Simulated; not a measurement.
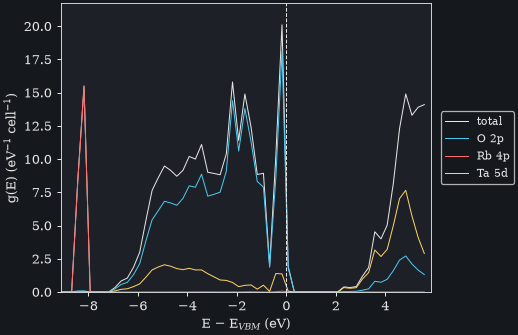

Density of states. Energies are counted from the top of the valence band. The partial curves are projected on Löwdin-orthogonalised atomic shells; they sum to less than the total at higher energies, where shells without a projector contribute.

The input:

```
crystal:
  lattice:
    - [4.0439426, 0.04608397, -0.06905636]
    - [0.04608397, 3.91285657, -0.08510495]
    - [-0.26932987, -0.3319214, 15.94204701]
  atoms:
    - { symbol: Ca, position: [0.496524, 0.495191, 0.14646] }
    - { symbol: Ca, position: [0.50521, 0.506408, 0.856658] }
    - { symbol: O, position: [0.980189, 0.987719, 0.402898] }
    - { symbol: O, position: [0.010941, 0.006353, 0.597744] }
    - { symbol: O, position: [0.002217, 0.514742, 0.263539] }
    - { symbol: O, position: [0.486521, 0.995092, 0.265013] }
    - { symbol: O, position: [0.009549, 0.509468, 0.736436] }
    - { symbol: O, position: [0.509874, 0.996147, 0.736412] }
    - { symbol: O, position: [0.996621, 0.506841, 0.996073] }
    - { symbol: O, position: [0.498564, 0.992693, 0.000526] }
    - { symbol: O, position: [0.991096, 0.993056, 0.120032] }
    - { symbol: O, position: [0.000375, 0.017677, 0.878307] }
    - { symbol: Rb, position: [0.496058, 0.507442, 0.504542] }
    - { symbol: Ta, position: [0.985677, 0.990267, 0.999635] }
    - { symbol: Ta, position: [0.991633, 0.997339, 0.281606] }
    - { symbol: Ta, position: [0.003188, 0.009781, 0.718399] }
kpoints:
  mp_grid: { grid: [5, 5, 2], shift: [0.5, 0.5, 0.5] }
magnetization:
  spin_polarized: false
scf:
  occupations: { method: fermi_dirac, width: 0.0568 }
  lower_state_search: "off"
  max_iter: 200
hamiltonian:
  pseudopotentials: { kind: paw }
  xc: r2scan
basis:
  ecutwfc: 500
  fft_grid_basis: typed
output:
  forces: true
  stress: true
  eigenvalues: true
  populations: true
  elf: true
  write_potential: true
  volumetric_format: npy
  dos:
    e_range: [-12, 8]
    de: 0.05
    projected: { site_lists: { Ca: [Ca], O: [O], Rb: [Rb], Ta: [Ta] } }
checkpoint:
  read: saved_state
```

> Metal or insulator, going by the density of states?

There is a gap; over the k points computed it is 2.39 eV.

> What is the character of the states on either side of the gap?

By projected weight, the top eV of the valence band is O 2p almost alone; the bottom eV of the conduction band is Ta 5d (85 %) and O 2p (15 %). The gap is of charge-transfer type, from anion p to metal d states.

> Where is the tallest peak in the window, and which states make it?

The tallest peak in the window is at −0.2 eV; by projected weight it is O 2p almost alone.

> How wide is the upper valence band?

The upper group of valence states starts about 6.9 eV under the valence-band top, with a gap beneath it; it holds about 60 electrons a cell.

The structure was built from a prototype or by substitution, so it need not be a known phase. The atoms aren't at rest in this cell (largest force 6.7 eV/Å), so the relaxed material can differ. The cell is at −11 GPa in this functional. Spin-orbit coupling is left out, which matters for Ta.

Timing: the run behind this (16 atoms in its input) took 3.5 min on one thread (processor not recorded). The program was a development build.
